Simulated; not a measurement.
# Two runs on CH5FOSSi

System: CH5FOSSi, SMILES OC(F)([SiH3])S.
Method of run 1: RKS wB97X-V/def2-TZVPP.

The geometry comes from this level: PBE0-D4/def2-TZVP. Text and figures count atoms from 1; the logs count them from 0 in places.

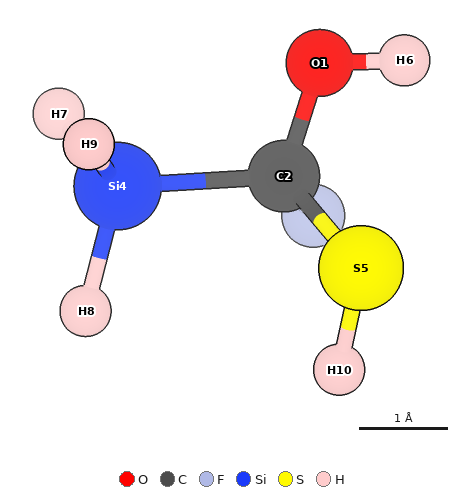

The structure (ball-and-stick view, seen at a tilt; atoms are numbered from 1 in the order of the input). Bond lengths as drawn: C–F 1.39 Å, C–O 1.37 Å, C–S 1.84 Å, C–Si 1.92 Å, H–O 0.97 Å, H–S 1.34 Å and H–Si 1.48 Å.

### Input file, run 1
```yaml
crystal:
  periodic: [false, false, false]
  atoms:
    - {symbol: O, position_ang: [-1.060425, 1.297342, 0.431911]}
    - {symbol: C, position_ang: [0.019483, 0.585524, -0.008423]}
    - {symbol: F, position_ang: [0.515323, 1.148369, -1.176864]}
    - {symbol: Si, position_ang: [-0.491711, -1.229278, -0.347752]}
    - {symbol: S, position_ang: [1.343292, 0.680155, 1.259435]}
    - {symbol: H, position_ang: [-0.770151, 2.181897, 0.694863]}
    - {symbol: H, position_ang: [-1.529551, -1.262292, -1.408463]}
    - {symbol: H, position_ang: [0.728533, -1.942856, -0.795694]}
    - {symbol: H, position_ang: [-1.006235, -1.807993, 0.914468]}
    - {symbol: H, position_ang: [2.334544, 0.298031, 0.439421]}
basis:
  gaussian: {orbitals: def2-TZVPP}
hamiltonian: {xc: {name: wB97X-V}}
output: {orbitals: {seedname: orbitals}}
```

Command:
```bash
dft run in.yaml --threads 4 --pin off --events-out ev --progress --plain --max-ram 10444MiB
```

Hardware: 4 threads of Arm Neoverse V2, 23 GiB of memory available, shared host.

### Output (run 1)
```
Functional definition: wB97X-V
  parameter omega = 0.3/bohr
  parameter cx = 0.167
  parameter cx1 = 0.603
  parameter cx2 = 1.194
  parameter css0 = 0.556
  parameter css1 = -0.257
  parameter cos0 = 1.219
  parameter cos1 = -1.850
  parameter b = 6.0
  parameter c = 0.01
  exchange = spin_sum(e_x_unif_sr(omega)*poly(b97_u_x, 1 - cx, cx1, cx2)) + cx*exact_x_sr(omega) + exact_x_lr(omega)
  correlation = spin_sum(e_c_pw_same_spin*poly(b97_u_same, css0, css1))
      + integral(e_c_pw_opposite_spin*poly(b97_u_opposite, cos0, cos1)) + vv10(b, c)
1364 factors; their error is unknown
295 factors; integrals over basis functions are off by at most 1.1e-5 eV
mean field evaluation 1: about -24590.1753 eV, gradient 4.3e1 eV
mean field evaluation 2: about -24590.4275 eV, gradient 4.6e1 eV
mean field evaluation 4: about -24593.3733 eV, gradient 1.3e0 eV
mean field evaluation 8: about -24593.3849 eV, gradient 4.6e-2 eV
mean field evaluation 16: about -24593.4001 eV, gradient 8.9e-5 eV
mean field -24593.40014725 eV, -903.7907854060 hartree, gradient 3.3e-5 eV, S^2 0.000000; 0 other end points of the search recorded, 0 dependent functions left out
reference -24593.40014524 eV, -903.7907853320 hartree; 29, 29 occupied and 218, 218 virtual orbitals, 1364 factors
Total energy: -24593.40014524 eV, -903.7907853320 hartree
```

For run 2 the input was changed thus:
```diff
-hamiltonian: {xc: {name: wB97X-V}}
+hamiltonian: {xc: pbe0, dispersion: d4}
```

How does run 2 compare with run 1?

The total energies belong to different models, so their difference says nothing on which is more stable or more accurate. The HOMO goes from −9.89 to −7.51 eV. The LUMO goes from 1.79 to −0.33 eV. On the same kind of shared host run 2 took about 0.39 times as long.

### Output (run 2)
```
Functional definition: PBE0
  parameter a = 0.25
  parameter kappa = 0.804
  parameter beta = 0.06672455060314922
  exchange = (1 - a)*pbe_x(kappa = kappa, mu = beta*pi^2/3) + a*exact_x
  correlation = pbe_c(beta = beta)
1388 factors; their error is unknown
mean field evaluation 1: about -24581.6114 eV, gradient 4.5e1 eV
mean field evaluation 2: about -24578.2843 eV, gradient 6.3e1 eV
mean field evaluation 4: about -24584.9135 eV, gradient 2.7e0 eV
mean field evaluation 8: about -24584.9216 eV, gradient 3.2e-2 eV
mean field evaluation 16: about -24584.9605 eV, gradient 3.6e-5 eV
mean field -24584.96049082 eV, -903.4806337531 hartree, gradient 3.6e-5 eV, S^2 0.000000; 0 other end points of the search recorded, 0 dependent functions left out
reference -24584.96052146 eV, -903.4806348790 hartree; 29, 29 occupied and 218, 218 virtual orbitals, 1388 factors
Total energy: -24585.16025470 eV, -903.4879749402 hartree
```

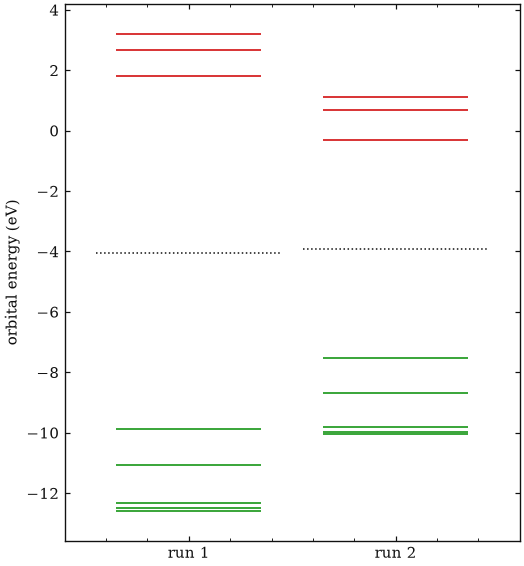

The five highest filled and three lowest empty orbital energies of the two runs; the dotted lines part filled from empty levels. The HOMO–LUMO gap is 11.68 eV in run 1 and 7.19 eV in run 2.

### The two runs side by side

| quantity | run 1 | run 2 |
| --- | --- | --- |
| outcome | converged | converged |
| total energy (hartree) | −903.790785 | −903.487975 |
| HOMO (eV) | −9.89 | −7.51 |
| LUMO (eV) | 1.79 | −0.33 |
| basis functions | 247 | 247 |
| wall time (shared host) | 6.5 s | 2.5 s |
